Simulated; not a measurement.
# TaTi3: what a guessed cell relaxes into, part 2 of 4

Where does this trial cell of TaTi3 go when cell and atoms are let free?

DFT PBE, scalar-relativistic, plane waves, PAW. Earlier steps stand in the parts before.

## 3. A loose first relaxation

input.yaml

```yaml
crystal:
  lattice:
    - [4.43655558, 0.0, 0.0]
    - [-2.21827779, 3.84216983, 0.0]
    - [0.0, 0.0, 3.85503843]
  atoms:
    - { symbol: Ti, position: [0.5, 0.0, 0.0] }
    - { symbol: Ti, position: [0.0, 0.5, 0.0] }
    - { symbol: Ti, position: [0.5, 0.5, 0.0] }
    - { symbol: Ta, position: [0.0, 0.0, 0.5] }
basis:
  ecutwfc: 420
kpoints:
  mp_grid: { grid: [6, 6, 4] }
hamiltonian:
  xc: pbe
scf:
  occupations: { method: gaussian, width: 0.1 }
  lower_state_search: "off"
output:
  forces: true
  stress: true
  eigenvalues: true
relax:
  adjacent_minimum: "off"
  f_tol: 0.04
  max_steps: 70
  cell: { stress_tol: 0.4 }
```

Launch:

```bash
dft run input.yaml --threads 1 --pin off --max-ram 2560MiB --backend cpu --events-out ev --progress --plain --runs-dir out
```

Log:

```text
Warning: RAYON_NUM_THREADS=1 ignored (pool sized by the plan → 1); use --threads N
Engine: dft, x86_64-unknown-linux-gnu
Pseudopotentials: kind: paw
Pseudopotential: Ti, paw, valence charge 12, recommended cutoff 420 eV (normal), Ti.paw
Pseudopotential: Ta, paw, valence charge 13, recommended cutoff 420 eV (normal), Ta.paw
Functional definition: PBE
  parameter kappa = 0.804
  parameter beta = 0.06672455060314922
  exchange = pbe_x(kappa = kappa, mu = beta*pi^2/3)
  correlation = pbe_c(beta = beta)
Crystal: 4 atoms, lattice volume = 65.713 Å³
Basis set: ecut = 420 eV, 1315 PW (Γ), exchange–correlation on 60×60×54 points (8 copies of the dense FFT grid, shifted against one another)
Bands: 30, of which v1, the nominal top of the filled ones, is band 25 counted from 1 (24 counted from 0)
Symmetry: 24 space group operations
Space group: P6/mmm (ITA 191), of the structure as read, at distance tolerance 4.0e-5 Å
k-points: 21 of 144
Non-local potential: Ti, projectors of the file, l = 0: 3, l = 1: 2, l = 2: 3, l = 3: 1
Non-local potential: Ta, projectors of the file, l = 0: 3, l = 1: 2, l = 2: 2, l = 3: 1
PAW form: soft (Blöchl's): semilocal exchange-correlation on the pseudo side does not see the compensation charge
PAW one-centre angular grid: Ti, 590 points (default); XC on 64 Gauss nodes
PAW one-centre angular grid: Ta, 590 points (default); XC on 64 Gauss nodes
Initial density: superposition of atomic densities (neutral atoms: chi_scale 0, normalization atom), corrected by the library's trained network
Initial wavefunctions: pseudopotential atomic-orbital guess
Functional: x = pbe(κ = 0.804, μ = 0.2195149727645171), c = pbe(β = 0.06672455060314922)
SCF iter   1: F=—  HF=-17425.138434 eV  |F-HF|=—  |Δ(HF+E_count)|=         —  Δρ=1.30e-2  dr2=2.28e-1  ethr=1.77e-3  ⟨swp⟩=4.4  Hψ=2521  notcnv=0
preconditioner: auto → Kerker (q_TF=auto, 2.598 Å⁻¹)  [metal: Δε(μ)=0.035 eV  Ē_g=3.108 eV  σ=0.100 eV  W_gap=0.19  n_scr=20 (ndim 8)  ℏωp=18.9 eV  f_vac=0.000  D(μ)=5.70/eV (n_scr^D=70)]
SCF iter   2: F=—  HF=-17425.115484 eV  |F-HF|=—  |Δ(HF+E_count)|=   2.29e-2  Δρ=6.70e-3  dr2=6.20e-2  ethr=4.65e-4  ⟨swp⟩=1.0  Hψ=798  notcnv=0
SCF iter   3: F=—  HF=-17425.106317 eV  |F-HF|=—  |Δ(HF+E_count)|=   9.17e-3  Δρ=1.02e-3  dr2=1.08e-3  ethr=1.26e-4  ⟨swp⟩=1.9  Hψ=675  notcnv=0
SCF iter   4: F=—  HF=-17425.106084 eV  |F-HF|=—  |Δ(HF+E_count)|=   2.33e-4  Δρ=2.72e-4  dr2=7.98e-5  ethr=2.21e-6  ⟨swp⟩=2.0  Hψ=807  notcnv=0
SCF iter   5: F=—  HF=-17425.106030 eV  |F-HF|=—  |Δ(HF+E_count)|=   5.41e-5  Δρ=7.40e-5  dr2=4.18e-6  ethr=1.63e-7  ⟨swp⟩=2.0  Hψ=813  notcnv=0
SCF iter   6: F=—  HF=-17425.106030 eV  |F-HF|=—  |Δ(HF+E_count)|=   2.98e-7  Δρ=2.10e-5  dr2=2.94e-7  ethr=8.53e-9  ⟨swp⟩=2.0  Hψ=796  notcnv=0
SCF iter   7: F=-17425.106030 eV  HF=-17425.106030 eV  |F-HF|=2.38e-9  |Δ(HF+E_count)|=   1.49e-8  Δρ=3.92e-6  dr2=7.91e-9  ethr=2.04e-10  ⟨swp⟩=6.6  Hψ=2362  notcnv=0
SCF 1 converged in 7 iterations: F = -17425.106030 eV  dr2 = 7.91e-9
relax step   1: F+E_penalty+E_count = -17425.10602998 eV  Δ(F+E_penalty+E_count) = +0.000e0 eV  max|allowed force component| = 7.359e-30 eV/Å  Δτ_max = 0.0000 Å  P = +25.585 GPa  Ω = 65.713 Å³  (7 SCF iters, dr2 threshold 1.00e-7 eV, accepted)
Crystal: 4 atoms, lattice volume = 69.727 Å³
Basis set: ecut = 420 eV, 1351 PW (Γ), exchange–correlation on 60×60×54 points (8 copies of the dense FFT grid, shifted against one another)
Initial density: handed on by an earlier stage of this run
Initial wavefunctions: those handed on with the density
SCF iter   1: F=—  HF=-17426.935488 eV  |F-HF|=—  |Δ(HF+E_count)|=         —  Δρ=4.04e-2  dr2=2.77e0  ethr=3.10e-3  ⟨swp⟩=8.6  Hψ=3153  notcnv=0
preconditioner: auto → Kerker (q_TF=auto, 2.573 Å⁻¹)  [metal: Δε(μ)=0.033 eV  Ē_g=2.977 eV  σ=0.100 eV  W_gap=0.18  n_scr=20 (ndim 8)  ℏωp=18.3 eV  f_vac=0.000  D(μ)=7.51/eV (n_scr^D=94)]
SCF iter   2: F=—  HF=-17426.735458 eV  |F-HF|=—  |Δ(HF+E_count)|=   2.00e-1  Δρ=1.50e-2  dr2=4.22e-1  ethr=3.10e-3  ⟨swp⟩=2.0  Hψ=877  notcnv=0  defer=4
SCF iter   3: F=—  HF=-17426.699661 eV  |F-HF|=—  |Δ(HF+E_count)|=   3.58e-2  Δρ=2.42e-3  dr2=4.10e-3  ethr=8.61e-4  ⟨swp⟩=2.0  Hψ=758  notcnv=0  defer=4
SCF iter   4: F=—  HF=-17426.699624 eV  |F-HF|=—  |Δ(HF+E_count)|=   3.70e-5  Δρ=6.88e-4  dr2=3.38e-4  ethr=8.36e-6  ⟨swp⟩=2.0  Hψ=757  notcnv=0  defer=4
SCF iter   5: F=—  HF=-17426.699490 eV  |F-HF|=—  |Δ(HF+E_count)|=   1.34e-4  Δρ=1.69e-4  dr2=2.35e-5  ethr=6.91e-7  ⟨swp⟩=2.1  Hψ=740  notcnv=0  defer=4
SCF iter   6: F=—  HF=-17426.699490 eV  |F-HF|=—  |Δ(HF+E_count)|=   4.36e-7  Δρ=4.24e-5  dr2=1.44e-6  ethr=4.79e-8  ⟨swp⟩=1.6  Hψ=715  notcnv=0  defer=4
SCF iter   7: F=-17426.699490 eV  HF=-17426.699490 eV  |F-HF|=4.25e-8  |Δ(HF+E_count)|=   2.49e-8  Δρ=9.97e-6  dr2=9.88e-8  ethr=8.16e-10  ⟨swp⟩=6.8  Hψ=2843  notcnv=0
SCF 2 converged in 7 iterations: F = -17426.699490 eV  dr2 = 9.88e-8
relax step   2: F+E_penalty+E_count = -17426.69948985 eV  Δ(F+E_penalty+E_count) = -1.593e0 eV  max|allowed force component| = 2.787e-29 eV/Å  Δτ_max = 0.0000 Å  P = +12.977 GPa  Ω = 69.727 Å³  energy of the carried Pulay correction = -1.354e-3 eV  (7 SCF iters, dr2 threshold 4.00e-7 eV, accepted)
Crystal: 4 atoms, lattice volume = 71.301 Å³
Basis set: ecut = 420 eV, 1367 PW (Γ), exchange–correlation on 60×60×54 points (8 copies of the dense FFT grid, shifted against one another)
iter 1 solved again at ethr=3.06e-3 eV; its pass at ethr=3.10e-3 eV (dr2=1.50e0 eV) is discarded
SCF iter   1: F=—  HF=-17427.956452 eV  |F-HF|=—  |Δ(HF+E_count)|=         —  Δρ=2.99e-2  dr2=1.50e0  ethr=3.06e-3  ⟨swp⟩=1.0  Hψ=4050  notcnv=0
preconditioner: auto → Kerker (q_TF=auto, 2.563 Å⁻¹)  [metal: Δε(μ)=0.009 eV  Ē_g=2.909 eV  σ=0.100 eV  W_gap=0.05  n_scr=20 (ndim 8)  ℏωp=18.1 eV  f_vac=0.000  D(μ)=8.08/eV (n_scr^D=124)]
SCF iter   2: F=—  HF=-17427.832535 eV  |F-HF|=—  |Δ(HF+E_count)|=   1.24e-1  Δρ=1.04e-2  dr2=1.98e-1  ethr=3.06e-3  ⟨swp⟩=2.1  Hψ=759  notcnv=0
SCF iter   3: F=—  HF=-17427.813648 eV  |F-HF|=—  |Δ(HF+E_count)|=   1.89e-2  Δρ=2.01e-3  dr2=3.37e-3  ethr=4.05e-4  ⟨swp⟩=1.6  Hψ=715  notcnv=0
SCF iter   4: F=—  HF=-17427.813491 eV  |F-HF|=—  |Δ(HF+E_count)|=   1.58e-4  Δρ=5.28e-4  dr2=2.68e-4  ethr=6.88e-6  ⟨swp⟩=2.0  Hψ=807  notcnv=0
SCF iter   5: F=—  HF=-17427.813309 eV  |F-HF|=—  |Δ(HF+E_count)|=   1.82e-4  Δρ=1.31e-4  dr2=1.92e-5  ethr=5.48e-7  ⟨swp⟩=2.0  Hψ=760  notcnv=0
SCF iter   6: F=—  HF=-17427.813306 eV  |F-HF|=—  |Δ(HF+E_count)|=   2.28e-6  Δρ=3.34e-5  dr2=1.06e-6  ethr=3.92e-8  ⟨swp⟩=2.0  Hψ=856  notcnv=0
SCF iter   7: F=-17427.813306 eV  HF=-17427.813306 eV  |F-HF|=5.51e-8  |Δ(HF+E_count)|=   1.04e-7  Δρ=8.91e-6  dr2=9.78e-8  ethr=8.16e-10  ⟨swp⟩=7.2  Hψ=2938  notcnv=0
the search or the solves at the SCF's close seem to have found levels that the self-consistency loop had missed (the run counts 1). By its estimate they hold under 1e-12 electrons; where the run keeps them, the occupations were computed again with them
SCF 3 converged in 7 iterations: F = -17427.813306 eV  dr2 = 9.78e-8
relax step   3: F+E_penalty+E_count = -17427.81330629 eV  Δ(F+E_penalty+E_count) = -1.114e0 eV  max|allowed force component| = 5.154e-29 eV/Å  Δτ_max = 0.0000 Å  P = +6.248 GPa  Ω = 71.301 Å³  energy of the carried Pulay correction = -1.955e-3 eV  (7 SCF iters, dr2 threshold 4.00e-7 eV, accepted)
[... from here on, the SCF cycles and remarks between the steps are left out ...]
relax step   4: F+E_penalty+E_count = -17428.63301761 eV  Δ(F+E_penalty+E_count) = -8.197e-1 eV  max|allowed force component| = 1.433e-29 eV/Å  Δτ_max = 0.0000 Å  P = +3.983 GPa  Ω = 71.090 Å³  energy of the carried Pulay correction = -2.015e-3 eV  (6 SCF iters, dr2 threshold 4.00e-7 eV, accepted)
relax step   5: F+E_penalty+E_count = -17429.39185897 eV  Δ(F+E_penalty+E_count) = -7.588e-1 eV  max|allowed force component| = 3.550e-30 eV/Å  Δτ_max = 0.0000 Å  P = +3.325 GPa  Ω = 70.157 Å³  energy of the carried Pulay correction = -1.856e-3 eV  (6 SCF iters, dr2 threshold 4.00e-7 eV, accepted)
relax step   6: F+E_penalty+E_count = -17429.98680955 eV  Δ(F+E_penalty+E_count) = -5.950e-1 eV  max|allowed force component| = 9.249e-30 eV/Å  Δτ_max = 0.0000 Å  P = +3.417 GPa  Ω = 68.827 Å³  energy of the carried Pulay correction = -1.568e-3 eV  (7 SCF iters, dr2 threshold 4.00e-7 eV, accepted)
relax step   7: F+E_penalty+E_count = -17430.22107017 eV  Δ(F+E_penalty+E_count) = -2.343e-1 eV  max|allowed force component| = 3.846e-29 eV/Å  Δτ_max = 0.0000 Å  P = -0.777 GPa  Ω = 69.934 Å³  energy of the carried Pulay correction = -1.975e-3 eV  (6 SCF iters, dr2 threshold 4.00e-7 eV, accepted)
relax step   8: F+E_penalty+E_count = -17430.27187194 eV  Δ(F+E_penalty+E_count) = -5.080e-2 eV  max|allowed force component| = 1.150e-29 eV/Å  Δτ_max = 0.0000 Å  P = -0.641 GPa  Ω = 69.290 Å³  energy of the carried Pulay correction = -1.832e-3 eV  (6 SCF iters, dr2 threshold 4.00e-7 eV, accepted)
relax step   9: F+E_penalty+E_count = -17430.27274458 eV  Δ(F+E_penalty+E_count) = -8.726e-4 eV  max|allowed force component| = 2.735e-29 eV/Å  Δτ_max = 0.0000 Å  P = -0.075 GPa  Ω = 69.005 Å³  energy of the carried Pulay correction = -1.749e-3 eV  (6 SCF iters, dr2 threshold 4.00e-7 eV, accepted)
relax step  10: F+E_penalty+E_count = -17430.43582765 eV  Δ(F+E_penalty+E_count) = -1.631e-1 eV  max|allowed force component| = 3.155e-29 eV/Å  Δτ_max = 0.0000 Å  P = +3.376 GPa  Ω = 69.005 Å³  stress off target by 4.97e0 GPa  SCF on the basis re-selected at this cell (its energy is not comparable with the rows above)  (7 SCF iters)
relax step  11: F+E_penalty+E_count = -17430.46975359 eV  Δ(F+E_penalty+E_count) = -3.393e-2 eV  max|allowed force component| = 9.655e-30 eV/Å  Δτ_max = 0.0000 Å  P = +0.903 GPa  Ω = 70.330 Å³  energy of the carried Pulay correction = -2.796e-4 eV  (6 SCF iters, dr2 threshold 4.00e-7 eV, accepted)
relax step  12: F+E_penalty+E_count = -17430.47448981 eV  Δ(F+E_penalty+E_count) = -4.736e-3 eV  max|allowed force component| = 1.762e-29 eV/Å  Δτ_max = 0.0000 Å  P = +0.093 GPa  Ω = 70.818 Å³  energy of the carried Pulay correction = -4.022e-4 eV  (6 SCF iters, dr2 threshold 4.00e-7 eV, accepted)
relax step  13: F+E_penalty+E_count = -17430.47967392 eV  Δ(F+E_penalty+E_count) = -5.184e-3 eV  max|allowed force component| = 1.893e-29 eV/Å  Δτ_max = 0.0000 Å  P = -0.176 GPa  Ω = 71.025 Å³  energy of the carried Pulay correction = -4.627e-4 eV  (6 SCF iters, dr2 threshold 4.00e-7 eV, accepted)
relax step  14: F+E_penalty+E_count = -17430.49116709 eV  Δ(F+E_penalty+E_count) = -1.149e-2 eV  max|allowed force component| = 1.104e-29 eV/Å  Δτ_max = 0.0000 Å  P = -0.416 GPa  Ω = 71.181 Å³  energy of the carried Pulay correction = -5.158e-4 eV  (6 SCF iters, dr2 threshold 4.00e-7 eV, accepted)
relax step  15: F+E_penalty+E_count = -17430.33745467 eV  Δ(F+E_penalty+E_count) = +1.537e-1 eV  max|allowed force component| = 4.733e-30 eV/Å  Δτ_max = 0.0000 Å  P = +0.063 GPa  Ω = 70.863 Å³  energy of the carried Pulay correction = -4.868e-4 eV  (6 SCF iters, dr2 threshold 4.00e-7 eV, rejected (line search))
relax step  16: F+E_penalty+E_count = -17430.49524795 eV  Δ(F+E_penalty+E_count) = -4.081e-3 eV  max|allowed force component| = 1.210e-29 eV/Å  Δτ_max = 0.0000 Å  P = -0.193 GPa  Ω = 71.028 Å³  energy of the carried Pulay correction = -4.808e-4 eV  (8 SCF iters, accepted)
relax step  17: F+E_penalty+E_count = -17430.49663247 eV  Δ(F+E_penalty+E_count) = -1.385e-3 eV  max|allowed force component| = 5.259e-30 eV/Å  Δτ_max = 0.0000 Å  P = +0.028 GPa  Ω = 70.878 Å³  energy of the carried Pulay correction = -4.489e-4 eV  (6 SCF iters, dr2 threshold 4.00e-7 eV, accepted)
Basis set: ecut = 420 eV, 1389 PW (Γ), exchange–correlation on 80×80×36 points (8 copies of the dense FFT grid, shifted against one another)
iter 1 solved again at ethr=3.67e-8 eV; its pass at ethr=3.10e-3 eV (dr2=1.80e-5 eV) is discarded
SCF iter   1: F=—  HF=-17430.496966 eV  |F-HF|=—  |Δ(HF+E_count)|=         —  Δρ=3.66e-4  dr2=2.47e-6  ethr=3.67e-8  ⟨swp⟩=3.4  Hψ=4077  notcnv=0
preconditioner: auto → Kerker (q_TF=auto, 2.566 Å⁻¹)  [metal: Δε(μ)=0.087 eV  Ē_g=2.844 eV  σ=0.100 eV  W_gap=0.45  n_scr=14 (ndim 8)  ℏωp=18.2 eV  f_vac=0.000  D(μ)=4.26/eV (n_scr^D=44)]
SCF iter   2: F=—  HF=-17430.497179 eV  |F-HF|=—  |Δ(HF+E_count)|=   2.14e-4  Δρ=1.86e-4  dr2=6.78e-7  ethr=5.05e-9  ⟨swp⟩=1.0  Hψ=630  notcnv=0
SCF iter   3: F=—  HF=-17430.497231 eV  |F-HF|=—  |Δ(HF+E_count)|=   5.13e-5  Δρ=3.18e-6  dr2=3.33e-9  ethr=1.38e-9  ⟨swp⟩=2.4  Hψ=1114  notcnv=0
iter 4 did not close the SCF: its close was put off for the readings that it lacked (scf_convergence_deferred on its scf_iter line)
SCF iter   4: F=-17430.497231 eV  HF=-17430.497231 eV  |F-HF|=1.49e-10  |Δ(HF+E_count)|=   5.36e-9  Δρ=9.12e-7  dr2=2.27e-10  ethr=6.80e-12  ⟨swp⟩=2.5  Hψ=947  notcnv=0
iter 5 did not close the SCF: its close was put off for the readings that it lacked (scf_convergence_deferred on its scf_iter line)
SCF iter   5: F=-17430.497231 eV  HF=-17430.497231 eV  |F-HF|=3.64e-12  |Δ(HF+E_count)|=  2.22e-10  Δρ=1.19e-7  dr2=7.73e-12  ethr=1.00e-12  ⟨swp⟩=2.0  Hψ=738  notcnv=0
SCF iter   6: F=-17430.497231 eV  HF=-17430.497231 eV  |F-HF|=3.64e-12  |Δ(HF+E_count)|=  7.28e-12  Δρ=3.09e-8  dr2=1.01e-12  ethr=1.00e-12  ⟨swp⟩=1.5  Hψ=1374  notcnv=0
SCF 18 converged in 6 iterations: F = -17430.497231 eV  dr2 = 1.01e-12
relax step  18: F+E_penalty+E_count = -17430.49723073 eV  Δ(F+E_penalty+E_count) = -5.983e-4 eV  max|allowed force component| = 8.415e-30 eV/Å  Δτ_max = 0.0000 Å  P = +0.032 GPa  Ω = 70.878 Å³  stress off target by 1.96e-1 GPa  SCF on the basis re-selected at this cell (its energy is not comparable with the rows above)  (6 SCF iters)
basis re-selected at this cell: Δ(F+E_penalty+E_count) = -5.983e-4 eV, ΔP = +0.004 GPa vs the last step (what re-selecting the basis moved, of the pressure what is left beyond the Pulay correction that the steps carried, after the strain that the cell walked since its last selection, with what the two solves' SCF thresholds leave and, on support functions, any second-order correction that the steps lacked; it is no measure of the basis error at this ecutwfc). The dense FFT grid was sized anew with the basis: this SCF ran on 40×40×18 points, the steps before it on 36×36×20, so part of this shift can come from that change (see relax.cell in the input reference). This SCF's stress stands 1.96e-1 GPa from its target on what of the cell is left free (relax.cell.stress_tol is 4.00e-1 GPa) and its largest allowed force component is 8.41e-30 eV/Å (relax.f_tol is 4.00e-2 eV/Å): within both
SCF converged after 6 iterations
Free energy (F): -17430.497231 eV
Harris-Foulkes:  -17430.497231 eV  (|F-HF|=3.64e-12)
Internal energy: -17430.475944 eV  (E = F + TS)
E sigma→0 (E₀):  -17430.486587 eV
Entropy (-TS):   -0.021287 eV (-5.322 meV/atom)
Fermi energy:    14.425409 eV
--- Per-component energies (eV) ---
  E_band       = -586.392650
  E_kinetic    = 1184.539266
  E_local      = -3053.631090  (includes V_loc(G=0)·N_el)
  E_nonlocal   = 40.681338
  E_hartree    = 1219.403372
  E_xc         = -510.512043
  E_vxc        = -569.413496  (∫ρ·V_xc dr)
  E_paw        = -11540.474358  (= ΣΔE_a)
  E_vpaw       = -627.375928  (= ΣTr[D̂ρ^β])
  E_aug_tail   = 0.000492  (compensation charges beyond the density's cutoff)
  E_ewald      = -4770.482920
  E_smearing   = -0.021287  (= −TS)
  E_closure    = 0.000000  (closes the sum)
  Σ components = -17430.497231   (vs F -17430.497231, Δ=0.00e0)
--- Forces (eV/Å), atoms counted from 1 ---
  atom   1  Ti    -0.00000000     0.00000000     0.00000000
  atom   2  Ti     0.00000000     0.00000000     0.00000000
  atom   3  Ti     0.00000000    -0.00000000     0.00000000
  atom   4  Ta     0.00000000     0.00000000     0.00000000
  max |Σ_I F_I| component: 5.13e-30 eV/Å
--- Stress (GPa, compression-positive) ---
       -0.049594      -0.000000       0.000000
       -0.000000      -0.049594       0.000000
        0.000000       0.000000       0.195938
  P = ⅓ Tr σ = 0.0323 GPa (0.323 kbar)
--- Band table (eV; the first three rows and the last of 21) ---
  k-point 0: bands = ["-52.9086", "-42.0974", "-41.9911", "-41.9911", "-19.5278", "-19.5278", "-18.7832", "-18.6618", "-18.4041", "-18.4041", "-18.0902", "-18.0335", "-18.0335", "-17.9025", "-17.8386", "-17.8386", "7.8494", "10.9159", "11.5743", "11.5743", "12.7330", "14.0179", "14.0179", "14.1753", "15.0394", "15.1441", "15.1441", "15.7031", "15.7031", "16.4896"]
  k-point 1: bands = ["-52.8472", "-42.0401", "-41.9363", "-41.9363", "-19.4455", "-19.4062", "-19.4062", "-18.7229", "-18.3820", "-18.3820", "-18.3170", "-18.2242", "-18.2242", "-18.0497", "-18.0014", "-18.0014", "9.5276", "12.4937", "12.6892", "12.6892", "13.0161", "13.6186", "13.6186", "13.8121", "14.6766", "14.6766", "15.2814", "15.2814", "16.3656", "16.3656"]
  k-point 2: bands = ["-52.7852", "-41.9819", "-41.8807", "-41.8807", "-20.1600", "-19.2762", "-19.2762", "-18.7126", "-18.6618", "-18.5950", "-18.5950", "-18.3657", "-18.3657", "-18.0090", "-17.9691", "-17.9691", "11.9253", "12.6789", "12.6826", "12.6826", "12.9502", "12.9944", "12.9944", "13.7400", "14.3661", "14.3661", "15.6103", "15.6103", "15.7764", "16.3947"]
  k-point 20: bands = ["-52.7852", "-41.9316", "-41.9316", "-41.8808", "-20.1756", "-19.3008", "-19.3008", "-18.6266", "-18.6266", "-18.5949", "-18.3966", "-18.3966", "-18.2501", "-18.1122", "-18.1122", "-18.0679", "11.6222", "11.6222", "11.7037", "12.5277", "12.5277", "13.7992", "13.7992", "14.8511", "14.8511", "15.0542", "15.3523", "15.8184", "16.7375", "16.7375"]
--- Relaxed structure (16 steps of the walk, 15 accepted, 2 SCFs on fresh bases) ---
  F+E_penalty+E_count = -17430.49723073 eV   max|allowed force component| = 8.415e-30 eV/Å   (the final SCF, on the basis selected at the relaxed cell)
  cell:  # Å, volume = 70.8778 Å³
    - [5.5530112662275, 1.7997890514989574e-33, 0.0]
    - [-2.77650563311375, 4.809048824054208, 0.0]
    - [0.0, 0.0, 2.654133287646776]
  atoms:
    - { symbol: Ti, position: [0.5, 2.6837024326732024e-35, 0.0] }
    - { symbol: Ti, position: [0.0, 0.5, 0.0] }
    - { symbol: Ti, position: [0.5, 0.5, 0.0] }
    - { symbol: Ta, position: [-5.387036414914307e-37, -1.3523298477499194e-35, 0.5] }
```

Wall time 98 s (1 thread of AMD EPYC, shared host); peak memory 0.43 GiB.

Step by step:

```
step  E - E(step 1) (eV/cell)  largest force component (eV/Å)  pressure (GPa)  volume (Å³)
   1                   0.0000                          0.0000           25.58        65.71
   2                  -1.5935                          0.0000           12.98        69.73
   3                  -2.7073                          0.0000            6.25        71.30
   4                  -3.5270                          0.0000            3.98        71.09
   5                  -4.2858                          0.0000            3.33        70.16
   6                  -4.8808                          0.0000            3.42        68.83
   7                  -5.1150                          0.0000           -0.78        69.93
   8                  -5.1658                          0.0000           -0.64        69.29
   9                  -5.1667                          0.0000           -0.08        69.01
  10                  -5.3298                          0.0000            3.38        69.01
  11                  -5.3637                          0.0000            0.90        70.33
  12                  -5.3685                          0.0000            0.09        70.82
  13                  -5.3736                          0.0000           -0.18        71.02
  14                  -5.3851                          0.0000           -0.42        71.18
  15                  -5.2314                          0.0000            0.06        70.86
  16                  -5.3892                          0.0000           -0.19        71.03
  17                  -5.3906                          0.0000            0.03        70.88
  18                  -5.3912                          0.0000            0.03        70.88
```

Step 1 is the start. Steps 10, 18 each repeat the geometry before them on a plane-wave basis chosen anew, so the energy can jump there without any move. Step 15 was tried and not accepted.

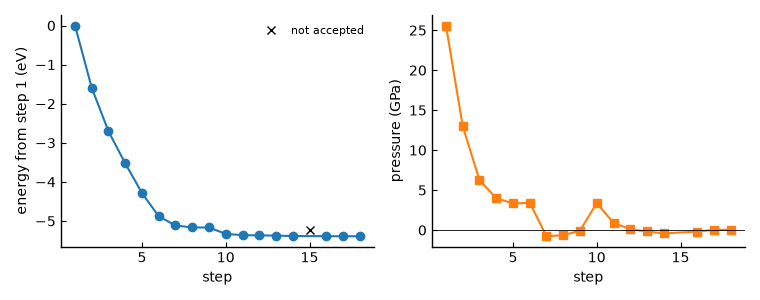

Energy and pressure along the relaxation.

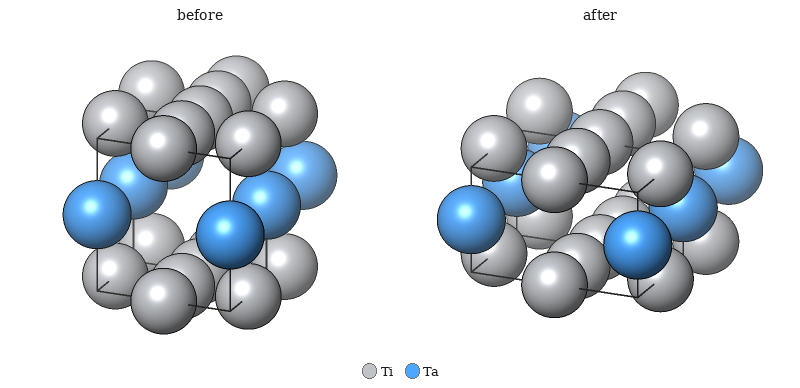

The structure before (left) and after (right) the relaxation, drawn at the same scale.

|  | before | after | change |
| --- | --- | --- | --- |
| a (Å) | 4.437 | 5.553 | +25.2 % |
| b (Å) | 4.437 | 5.553 | +25.2 % |
| c (Å) | 3.855 | 2.654 | -31.2 % |
| volume (Å³/atom) | 16.43 | 17.72 | +7.9 % |
| shortest distance (Å) | 2.218 | 2.654 | +19.6 % |
| space group (0.01 Å) | P6/mmm | P6/mmm | same |

Forces and stress were held to the start's 24 operations: a distortion of lower symmetry was not tested.

[end of part 2 of 4]
